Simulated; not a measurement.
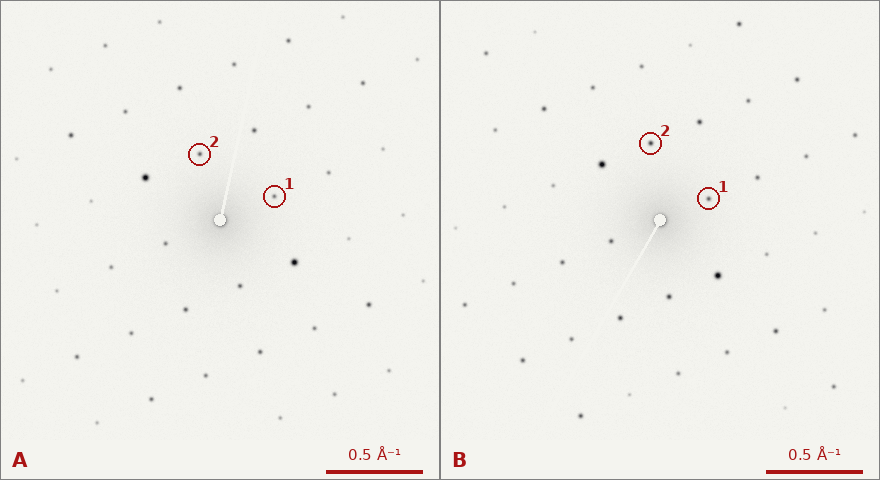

Kinematic electron diffraction patterns (300 kV, B = 0.5 Å², same scale) along [011] of the run's own cell, for the start and the end of one relaxation of YRh2F2 with DFT, PAW plane waves, r2scan. k mesh 7×7×7. The start is a generated model structure, and the relaxation ends in the nearest stationary point of its symmetry, not necessarily the ground state. Spot 1 is -1 0 0 and spot 2 is 0 -1 1 in both.

Start structure:

```
Y F Rh
1.0
     0.00000    3.88877    0.00000
     3.88877    0.00000    0.00000
     1.94439    1.94439   -4.83704
Y F Rh
1 2 2
Direct
  0.00000 0.00000 0.00000
  0.37800 0.37800 0.24400
  0.62200 0.62200 0.75600
  0.75000 0.25000 0.50000
  0.25000 0.75000 0.50000
```

Q: Which pattern belongs to the start structure, and which to the relaxed one?

A: B is the start: its cell gives d(1) = 3.608 Å, d(2) = 2.482 Å and an angle of 73.3°. A is the relaxed structure, with d(1) = 3.238 Å (-10.3 %), d(2) = 2.782 Å (+12.1 %) and 83.4°.

Q: Name reflections whose intensity changes strongly on relaxation.

A: 2 0 0 goes from 8.5 to 3.1 % of the strongest spot; 0 2 -2 goes from 4.2 to 9.6 % of the strongest spot; 0 1 -1 goes from 20 to 9.5 % of the strongest spot.

Q: What did the relaxation do to the structure and the energy?

A: The volume changed by +15.4 % to 16.88 Å³ an atom; with the mean shift removed, the atoms moved by up to 0.78 Å relative to the cell; the space group stayed I4/mmm (No. 139); the free energy fell by 470 meV an atom. Relaxed cell: a = 3.312 Å, b = 3.312 Å, c = 8.042 Å, α = 78.12°, β = 78.12°, γ = 90.00°.

Cost: the run behind this (5 atoms in its input) took 2.2 min of wall time on 2 threads (processor not recorded). Command: `dft run input.yaml --threads 2 --pin off --max-ram 2560MiB --backend cpu --events-out ev --progress --plain --runs-dir out`. The program was a development build.
